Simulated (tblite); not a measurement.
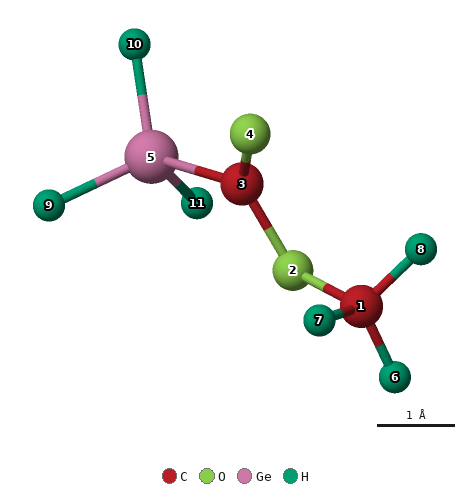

Figure 1. The structure (ball-and-stick view, seen at a tilt; atoms are numbered from 1 in the order of the input). Sticks mark near contacts. Bond lengths as drawn: C–Ge 1.98 Å, C–H 1.09 Å, C–O 1.20 to 1.43 Å and Ge–H 1.49 Å.

**Property calculation of C2H6GeO2 (charge +1)**

The run: property calculation of C2H6GeO2, charge +1, multiplicity 2. Method and program: GFN1-xTB, R-SCC (tblite 0.8.0).

The geometry is that of the parent species in another charge or spin state. The geometry comes from this level: GFN2-xTB.

**Output**
```
gas phase: E = -17.97461016 Eh, dipole 2.247 D
solvent          dG(solv)/kcal/mol   dipole/D
dmf                -47.9525        2.471
aniline            -45.3742        2.420
water              -43.2550        2.598
methanol           -47.7781        2.615
chcl3              -43.6333        2.603
ether              -40.0339        2.525
```

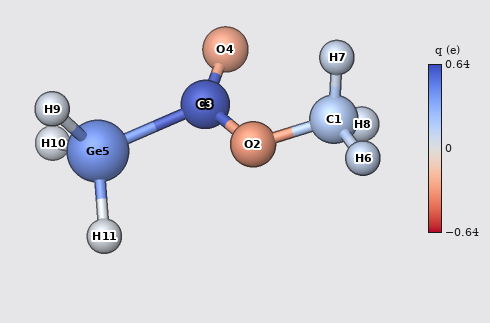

Figure 2. Mulliken charges, as the colour of each atom (ball-and-stick view, seen at a tilt; atoms are numbered from 1 in the order of the input). By element: C +0.18 to +0.61, O −0.32 to −0.30, Ge +0.43 and H +0.03 to +0.11 e.

This output came from the following input.

**The input (calc.py)**
```python
"""GFN1-xTB solvation energies"""
import json
import numpy as np
from tblite.interface import Calculator
from rdkit import Chem

mol = Chem.MolFromMolFile("molecule.sdf", removeHs=False, sanitize=False)
symbols = [a.GetSymbol() for a in mol.GetAtoms()]
numbers = np.array([a.GetAtomicNum() for a in mol.GetAtoms()])
positions = mol.GetConformer().GetPositions() / 0.52917721

def energy(solvent=None):
    calc = Calculator("GFN1-xTB", numbers, positions, charge=1, uhf=1)
    calc.set("verbosity", 0)
    if solvent:
        calc.add("alpb-solvation", solvent)
    return calc.singlepoint()

res = energy()
solvents = ["dmf", "aniline", "water", "methanol", "chcl3", "ether"]
runs = [energy(s) for s in solvents]
print(f"gas phase: E = {res.get('energy'):.8f} Eh, dipole {np.linalg.norm(res.get('dipole')) * 2.541746:.3f} D")
print("solvent          dG(solv)/kcal/mol   dipole/D")
for s, x in zip(solvents, runs):
    print(f"{s:<14} {(x.get('energy') - res.get('energy')) * 627.5095:12.4f} {np.linalg.norm(x.get('dipole')) * 2.541746:12.3f}")
out = {k: np.asarray(res.get(k)).tolist() for k in ("energy", "gradient", "charges", "dipole", "orbital-energies", "orbital-occupations")}
out.update(symbols=symbols, positions=(positions * 0.529177210903).tolist(), state_energies=[float(x.get("energy")) for x in runs], state_dipoles=[float(np.linalg.norm(x.get("dipole"))) for x in runs])
json.dump(out, open("results.json", "w"))
```

**File molecule.sdf**
```

     RDKit          3D

 11 10  0  0  0  0  0  0  0  0999 V2000
   -1.8358   -0.7665   -0.4031 C   0  0  0  0  0  0  0  0  0  0  0  0
   -0.6569    0.0353   -0.4306 O   0  0  0  0  0  0  0  0  0  0  0  0
    0.3289   -0.3007    0.3967 C   0  0  0  0  0  0  0  0  0  0  0  0
    0.2984   -1.2308    1.1535 O   0  0  0  0  0  0  0  0  0  0  0  0
    1.7871    1.0173    0.1596 Ge  0  0  0  0  0  4  0  0  0  0  0  0
   -2.5173   -0.3367   -1.1321 H   0  0  0  0  0  0  0  0  0  0  0  0
   -2.2768   -0.7486    0.5951 H   0  0  0  0  0  0  0  0  0  0  0  0
   -1.5915   -1.7976   -0.6642 H   0  0  0  0  0  0  0  0  0  0  0  0
    1.6038    2.1523    1.1124 H   0  0  0  0  0  0  0  0  0  0  0  0
    3.1181    0.4052    0.4369 H   0  0  0  0  0  0  0  0  0  0  0  0
    1.7420    1.5709   -1.2243 H   0  0  0  0  0  0  0  0  0  0  0  0
  2  1  1  0
  3  2  1  0
  4  3  2  0
  5  3  1  0
  6  1  1  0
  7  1  1  0
  8  1  1  0
  9  5  1  0
 10  5  1  0
 11  5  1  0
M  END
$$$$
```

Launched with:
```bash
python calc.py
```

**Summary**

```csv
quantity,value
outcome,converged
total energy,−17.974610 hartree
basis functions,37
largest force,4.867 eV/Å
hardware,"1 thread of Intel Xeon (Sapphire Rapids), 64 GiB of memory available, shared host"
peak memory,0.11 GiB
```

The tblite run behind this (11 atoms in its input) took 0.26 s of wall time on one thread of Intel Xeon Platinum 8488C (Sapphire Rapids). The machine was shared, so the time is rough.
